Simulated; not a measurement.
## Geometry relaxation, with input and output: AlS

The run: geometry relaxation of AlS, multiplicity 2, SMILES [Al]=[S]. Method and program: UHF-CCSD(T), frozen core/cc-pV(T+d)Z.

Figures and captions count atoms from 1; the log counts them from 0 in places.

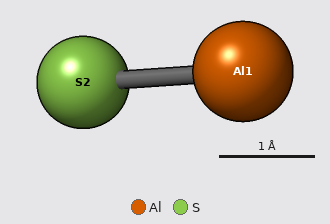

Figure 1. The starting structure (ball-and-stick view, seen at a tilt; atoms are numbered from 1 in the order of the input). Sticks mark near contacts. Bond lengths as drawn: Al–S 2.03 Å.

The input
```yaml
crystal:
  periodic: [false, false, false]
  atoms:
    - { symbol: Al, position_ang: [0.0, 0.0, 0.02493818] }
    - { symbol: S, position_ang: [0.0, 0.0, 2.05632182] }
magnetization:
  spin_polarized: true
  initial_magnetization: 1
basis:
  gaussian: { orbitals: "cc-pV(T+d)Z.json" }
correlation:
  method: ccsd_t
scf:
  omitted_lower_state_checks: [cluster_reference]
relax:
  f_tol: 0.002
  max_steps: 40
```

Hardware: 2 threads of Arm Neoverse V2, 112 GiB of memory available, shared host.

Launch command:
```bash
dft run input.yaml --threads 2 --pin off --max-ram 5120MiB --backend cpu --events-out ev --progress --plain --runs-dir out
```

The program's output
```
The last accepted step is kept in [file] (removed where the run ends without a failure and the disk answers)
Engine: dft, aarch64-unknown-linux-gnu
Functional definition: HF
  exchange = exact_x
  correlation = 0
these checks for a lower state are left out or cut short: cluster_reference
525 factors; integrals over basis functions are off by at most 3.0e-4 eV
mean field evaluation 1: about -17399.2303 eV, gradient 1.5e1 eV
mean field evaluation 2: about -17399.2306 eV, gradient 1.5e1 eV
mean field evaluation 4: about -17401.0777 eV, gradient 1.7e0 eV
mean field evaluation 8: about -17401.1561 eV, gradient 2.1e-1 eV
mean field evaluation 16: about -17400.7000 eV, gradient 8.0e-2 eV
mean field evaluation 32: about -17400.2993 eV, gradient 5.9e0 eV
mean field -17401.16046274 eV, -639.4808520756 hartree, gradient 2.6e-6 eV, S^2 0.773069; 9 other end points of the search recorded, 0 dependent functions left out
10 core orbitals not correlated: weight in the atoms' cores, before any rotation towards them, 1.000 or more for the frozen orbitals, at most 0.000 for the correlated occupied ones
reference -17401.16046274 eV, -639.4808520756 hartree; 5, 4 occupied and 63, 64 virtual orbitals, 525 factors
second order -5.87969411 eV of doubles, -0.00000000 eV of singles
cycle   1  -6.12738708 eV  change   -2.5e-1 eV  update   8.5e-2
cycle   2  -6.31358270 eV  change   -1.9e-1 eV  update   3.2e-2
cycle   3  -6.39425887 eV  change   -8.1e-2 eV  update   2.3e-2
cycle   4  -6.38932356 eV  change    4.9e-3 eV  update   7.1e-3
cycle   5  -6.38886246 eV  change    4.6e-4 eV  update   2.8e-3
cycle   6  -6.38926302 eV  change   -4.0e-4 eV  update   1.0e-3
cycle   7  -6.38950983 eV  change   -2.5e-4 eV  update   5.0e-4
cycle   8  -6.38968937 eV  change   -1.8e-4 eV  update   2.5e-4
cycle   9  -6.38968689 eV  change    2.5e-6 eV  update   1.2e-4
cycle  10  -6.38968540 eV  change    1.5e-6 eV  update   4.9e-5
cycle  11  -6.38970316 eV  change   -1.8e-5 eV  update   1.7e-5
cycle  12  -6.38970026 eV  change    2.9e-6 eV  update   7.4e-6
cycle  13  -6.38970388 eV  change   -3.6e-6 eV  update   3.2e-6
cycle  14  -6.38970175 eV  change    2.1e-6 eV  update   1.3e-6
cycle  15  -6.38970123 eV  change    5.3e-7 eV  update   4.0e-7
perturbative correction -0.41065598 eV, -0.0150913289 hartree
the calculation of the forces begins
relax step   1: F+E_penalty+E_count = -17407.96081995 eV  Δ(F+E_penalty+E_count) = +0.000e0 eV  max|allowed force component| = 3.486e-1 eV/Å  Δτ_max = 0.0000 Å  (252 SCF iters, accepted)
these checks for a lower state are left out or cut short: starts, cluster_reference, orbital_swaps, neighbouring_geometries, increment
525 factors; integrals over basis functions are off by at most 3.0e-4 eV
mean field evaluation 64: about -17401.1525 eV, gradient 1.1e-2 eV
mean field -17401.15249830 eV, -639.4805593876 hartree, gradient 2.5e-6 eV, S^2 0.775901; 0 other end points of the search recorded, 0 dependent functions left out
10 core orbitals not correlated: weight in the atoms' cores, before any rotation towards them, 1.000 or more for the frozen orbitals, at most 0.000 for the correlated occupied ones
reference -17401.15249830 eV, -639.4805593876 hartree; 5, 4 occupied and 63, 64 virtual orbitals, 525 factors
second order -5.88068740 eV of doubles, -0.00000000 eV of singles
cycle   1  -6.13148258 eV  change   -2.5e-1 eV  update   8.6e-2
cycle   2  -6.32072410 eV  change   -1.9e-1 eV  update   3.2e-2
cycle   3  -6.40329243 eV  change   -8.3e-2 eV  update   2.3e-2
cycle   4  -6.39863731 eV  change    4.7e-3 eV  update   7.2e-3
cycle   5  -6.39796206 eV  change    6.8e-4 eV  update   2.8e-3
cycle   6  -6.39827310 eV  change   -3.1e-4 eV  update   9.2e-4
cycle   7  -6.39844081 eV  change   -1.7e-4 eV  update   4.0e-4
cycle   8  -6.39857713 eV  change   -1.4e-4 eV  update   2.0e-4
cycle   9  -6.39858327 eV  change   -6.1e-6 eV  update   9.5e-5
cycle  10  -6.39858091 eV  change    2.4e-6 eV  update   4.6e-5
cycle  11  -6.39860005 eV  change   -1.9e-5 eV  update   1.7e-5
cycle  12  -6.39859814 eV  change    1.9e-6 eV  update   7.9e-6
cycle  13  -6.39860235 eV  change   -4.2e-6 eV  update   3.5e-6
cycle  14  -6.39860036 eV  change    2.0e-6 eV  update   1.4e-6
cycle  15  -6.39859979 eV  change    5.8e-7 eV  update   4.9e-7
cycle  16  -6.39859997 eV  change   -1.8e-7 eV  update   2.0e-7
perturbative correction -0.41249385 eV, -0.0151588693 hartree
the calculation of the forces begins
relax step   2: F+E_penalty+E_count = -17407.96359212 eV  Δ(F+E_penalty+E_count) = -2.772e-3 eV  max|allowed force component| = 5.619e-2 eV/Å  Δτ_max = 0.0097 Å  (45 SCF iters, accepted)
these checks for a lower state are left out or cut short: starts, cluster_reference, orbital_swaps, neighbouring_geometries, increment
525 factors; integrals over basis functions are off by at most 3.0e-4 eV
mean field -17401.15397952 eV, -639.4806138216 hartree, gradient 9.8e-7 eV, S^2 0.775482; 0 other end points of the search recorded, 0 dependent functions left out
10 core orbitals not correlated: weight in the atoms' cores, before any rotation towards them, 1.000 or more for the frozen orbitals, at most 0.000 for the correlated occupied ones
reference -17401.15397952 eV, -639.4806138216 hartree; 5, 4 occupied and 63, 64 virtual orbitals, 525 factors
second order -5.88072580 eV of doubles, -0.00000000 eV of singles
cycle   1  -6.13098579 eV  change   -2.5e-1 eV  update   8.6e-2
cycle   2  -6.31979075 eV  change   -1.9e-1 eV  update   3.2e-2
cycle   3  -6.40210008 eV  change   -8.2e-2 eV  update   2.3e-2
cycle   4  -6.39739994 eV  change    4.7e-3 eV  update   7.1e-3
cycle   5  -6.39675427 eV  change    6.5e-4 eV  update   2.8e-3
cycle   6  -6.39707663 eV  change   -3.2e-4 eV  update   9.3e-4
cycle   7  -6.39725485 eV  change   -1.8e-4 eV  update   4.1e-4
cycle   8  -6.39739728 eV  change   -1.4e-4 eV  update   2.0e-4
cycle   9  -6.39740337 eV  change   -6.1e-6 eV  update   1.0e-4
cycle  10  -6.39740106 eV  change    2.3e-6 eV  update   4.7e-5
cycle  11  -6.39742041 eV  change   -1.9e-5 eV  update   1.7e-5
cycle  12  -6.39741818 eV  change    2.2e-6 eV  update   7.9e-6
cycle  13  -6.39742240 eV  change   -4.2e-6 eV  update   3.5e-6
cycle  14  -6.39742044 eV  change    2.0e-6 eV  update   1.4e-6
cycle  15  -6.39741983 eV  change    6.1e-7 eV  update   4.7e-7
cycle  16  -6.39742000 eV  change   -1.7e-7 eV  update   1.9e-7
perturbative correction -0.41227109 eV, -0.0151506830 hartree
the calculation of the forces begins
relax step   3: F+E_penalty+E_count = -17407.96367060 eV  Δ(F+E_penalty+E_count) = -7.849e-5 eV  max|allowed force component| = 2.637e-3 eV/Å  Δτ_max = 0.0013 Å  (36 SCF iters, accepted)
these checks for a lower state are left out or cut short: starts, cluster_reference, orbital_swaps, neighbouring_geometries, increment
525 factors; integrals over basis functions are off by at most 3.0e-4 eV
mean field -17401.15404969 eV, -639.4806164001 hartree, gradient 2.6e-6 eV, S^2 0.775461; 0 other end points of the search recorded, 0 dependent functions left out
10 core orbitals not correlated: weight in the atoms' cores, before any rotation towards them, 1.000 or more for the frozen orbitals, at most 0.000 for the correlated occupied ones
reference -17401.15404969 eV, -639.4806164001 hartree; 5, 4 occupied and 63, 64 virtual orbitals, 525 factors
second order -5.88072619 eV of doubles, -0.00000000 eV of singles
cycle   1  -6.13096070 eV  change   -2.5e-1 eV  update   8.6e-2
cycle   2  -6.31974420 eV  change   -1.9e-1 eV  update   3.2e-2
cycle   3  -6.40204071 eV  change   -8.2e-2 eV  update   2.3e-2
cycle   4  -6.39733834 eV  change    4.7e-3 eV  update   7.1e-3
cycle   5  -6.39669428 eV  change    6.4e-4 eV  update   2.8e-3
cycle   6  -6.39701721 eV  change   -3.2e-4 eV  update   9.3e-4
cycle   7  -6.39719532 eV  change   -1.8e-4 eV  update   4.1e-4
cycle   8  -6.39733850 eV  change   -1.4e-4 eV  update   2.0e-4
cycle   9  -6.39734499 eV  change   -6.5e-6 eV  update   1.0e-4
cycle  10  -6.39734214 eV  change    2.9e-6 eV  update   4.7e-5
cycle  11  -6.39736158 eV  change   -1.9e-5 eV  update   1.7e-5
cycle  12  -6.39735940 eV  change    2.2e-6 eV  update   7.9e-6
cycle  13  -6.39736367 eV  change   -4.3e-6 eV  update   3.5e-6
cycle  14  -6.39736166 eV  change    2.0e-6 eV  update   1.4e-6
cycle  15  -6.39736104 eV  change    6.2e-7 eV  update   4.6e-7
cycle  16  -6.39736127 eV  change   -2.2e-7 eV  update   1.9e-7
perturbative correction -0.41225981 eV, -0.0151502685 hartree
the calculation of the forces begins
relax step   4: F+E_penalty+E_count = -17407.96367076 eV  Δ(F+E_penalty+E_count) = -1.542e-7 eV  max|allowed force component| = 2.851e-5 eV/Å  Δτ_max = 0.0001 Å  (30 SCF iters, accepted)
these checks for a lower state are left out or cut short: cluster_reference
525 factors; integrals over basis functions are off by at most 3.0e-4 eV
mean field evaluation 96: about -17401.1475 eV, gradient 3.0e-1 eV
mean field evaluation 128: about -17400.0710 eV, gradient 5.7e0 eV
mean field -17401.15404969 eV, -639.4806164001 hartree, gradient 2.6e-6 eV, S^2 0.775461; 10 other end points of the search recorded, 0 dependent functions left out
10 core orbitals not correlated: weight in the atoms' cores, before any rotation towards them, 1.000 or more for the frozen orbitals, at most 0.000 for the correlated occupied ones
reference -17401.15404969 eV, -639.4806164001 hartree; 5, 4 occupied and 63, 64 virtual orbitals, 525 factors
second order -5.88072619 eV of doubles, -0.00000000 eV of singles
cycle   1  -6.13096070 eV  change   -2.5e-1 eV  update   8.6e-2
cycle   2  -6.31974420 eV  change   -1.9e-1 eV  update   3.2e-2
cycle   3  -6.40204071 eV  change   -8.2e-2 eV  update   2.3e-2
cycle   4  -6.39733834 eV  change    4.7e-3 eV  update   7.1e-3
cycle   5  -6.39669428 eV  change    6.4e-4 eV  update   2.8e-3
cycle   6  -6.39701721 eV  change   -3.2e-4 eV  update   9.3e-4
cycle   7  -6.39719533 eV  change   -1.8e-4 eV  update   4.1e-4
cycle   8  -6.39733849 eV  change   -1.4e-4 eV  update   2.0e-4
cycle   9  -6.39734496 eV  change   -6.5e-6 eV  update   1.0e-4
cycle  10  -6.39734212 eV  change    2.8e-6 eV  update   4.7e-5
cycle  11  -6.39736160 eV  change   -1.9e-5 eV  update   1.7e-5
cycle  12  -6.39735938 eV  change    2.2e-6 eV  update   7.8e-6
cycle  13  -6.39736368 eV  change   -4.3e-6 eV  update   3.5e-6
cycle  14  -6.39736165 eV  change    2.0e-6 eV  update   1.4e-6
cycle  15  -6.39736103 eV  change    6.2e-7 eV  update   4.6e-7
cycle  16  -6.39736127 eV  change   -2.5e-7 eV  update   1.9e-7
```

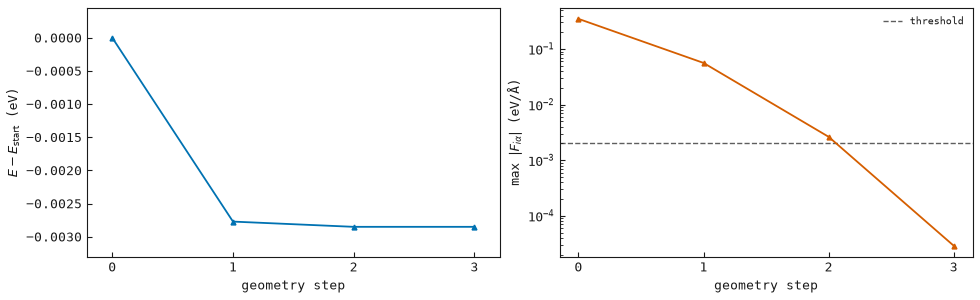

Figure 2. Progress of the relaxation, step by step (the first geometry is step 0 here and step 1 in the log). Over 3 geometry steps the energy falls by 0.003 eV. The largest force component goes from 0.35 to under 0.0001 eV/Å. The largest moves after the best rigid fit, 0.008 Å, are those of Al1 and S2. By element the largest moves are Al 0.008 Å, S 0.008 Å. Among the contacts that change: Al1–S2 2.031 → 2.048 Å. (Atoms are counted from 1 in the order of the input.)

```
perturbative correction -0.41225980 eV, -0.0151502682 hartree
the calculation of the forces begins
Total energy: -17407.96367076 eV, -639.7308653589 hartree
Atom 0 at    -0.000000     0.000000     0.016657 Å, force    -0.000000     0.000000    -0.000028 eV/Å
Atom 1 at     0.000000    -0.000000     2.064603 Å, force     0.000000    -0.000000     0.000028 eV/Å
Dipole moment:    -0.000000    -0.000000    -0.762007 e Å
Checks for a lower state left out: cluster_reference
```

Trajectory as extended XYZ (Å, eV, eV/Å), 4 frames, from step=1 to step=4
```
2
Properties=species:S:1:pos:R:3:forces:R:3 step=1 energy=-17407.96082
Al    0.0000    0.0000    0.0249    0.0000   0.0000  -0.3486
S     0.0000    0.0000    2.0563    0.0000   0.0000   0.3486
2
Properties=species:S:1:pos:R:3:forces:R:3 step=2 energy=-17407.96359
Al    0.0000    0.0000    0.0153    0.0000   0.0000   0.0562
S     0.0000    0.0000    2.0660    0.0000   0.0000  -0.0562
2
Properties=species:S:1:pos:R:3:forces:R:3 step=3 energy=-17407.96367
Al    0.0000    0.0000    0.0166    0.0000   0.0000   0.0026
S     0.0000    0.0000    2.0647    0.0000   0.0000  -0.0026
2
Properties=species:S:1:pos:R:3:forces:R:3 step=4 energy=-17407.96367
Al    0.0000    0.0000    0.0167    0.0000   0.0000   0.0000
S     0.0000    0.0000    2.0646    0.0000   0.0000   0.0000
```

Summary

| quantity | value |
| --- | --- |
| outcome | converged |
| total energy | −17407.9637 eV |
| mean-field energy | −17401.1540 eV |
| CCSD correlation | −6.3974 eV |
| (T) correction | −0.4123 eV |
| T1 diagnostic | 0.027 |
| ⟨S²⟩ | 0.775 |
| SCF solution under orbital rotations | stable |
| largest force (length of the vector) at the end | under 0.001 eV/Å |
| wall time | 34 s (CPU time 65 s) |
| peak memory | 0.41 GiB |
